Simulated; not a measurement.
How methods differ on CH5Si (SMILES [CH2][SiH3])

CH5Si: 7 atoms, total charge 0, spin state doublet. SMILES: `[CH2][SiH3]`. The coordinates come from a PBE0-D4/def2-TZVP relaxation.

```xyz
7

C    -0.1726   -1.1030    0.0474
Si    0.1323    0.7098   -0.0290
H    -1.1390   -1.5222    0.3085
H     0.5883   -1.8348   -0.2038
H    -0.1912    1.2566   -1.3791
H    -0.7197    1.4201    0.9618
H     1.5631    1.0056    0.2485
```

Each level gives the energy change with the C1–Si2 bond stretched from 1.840 to 4.600 Å (eV). The values are calculated.

```tsv
level	kind	program	value (eV)	less FCI/STO-3G	CPU time (all runs)
UHF/STO-3G	Hartree–Fock	unnamed code	4.25	-0.58	0.29 s
U-r2SCAN/STO-3G	meta-GGA	unnamed code	5.43	+0.60	13 s
U-r2SCAN0/STO-3G	hybrid meta-GGA	unnamed code	5.36	+0.53	15 s
UBHLYP/STO-3G	global hybrid	unnamed code	5.46	+0.63	6.2 s
UCAM-B3LYP/STO-3G	range-separated hybrid	unnamed code	5.66	+0.83	7.4 s
UB2PLYP/STO-3G	double hybrid	unnamed code	5.33	+0.50	6.8 s
UCCSD/STO-3G	coupled cluster or CI	unnamed code	4.82	-0.01	0.59 s
FCI/STO-3G	exact in the basis	unnamed code	4.83	0.00	59 s
```

FCI/STO-3G is exact within its basis and frozen core, so for wave-function methods in that basis the difference is their error; functionals converge differently with the basis, so for them it is only a difference. The first shape isn't each level's own minimum. The values span 4.25 to 5.66 eV. Spin contamination of the reference (⟨S²⟩ at least 0.1 too high) touches UHF/STO-3G, U-r2SCAN/STO-3G, U-r2SCAN0/STO-3G, UBHLYP/STO-3G, UCAM-B3LYP/STO-3G, UB2PLYP/STO-3G, UCCSD/STO-3G. All rows use very small basis sets, so none should be taken for the real molecule's value. In so small a basis fixed costs decide the times, and correlated methods can beat functionals. CPU times are rough (shared hosts).

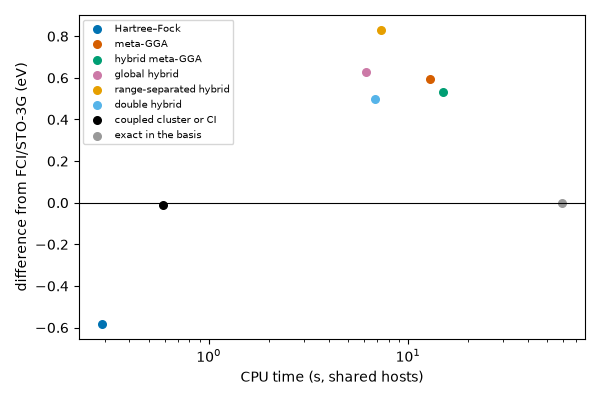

Difference from FCI/STO-3G against processor time, one point a level.
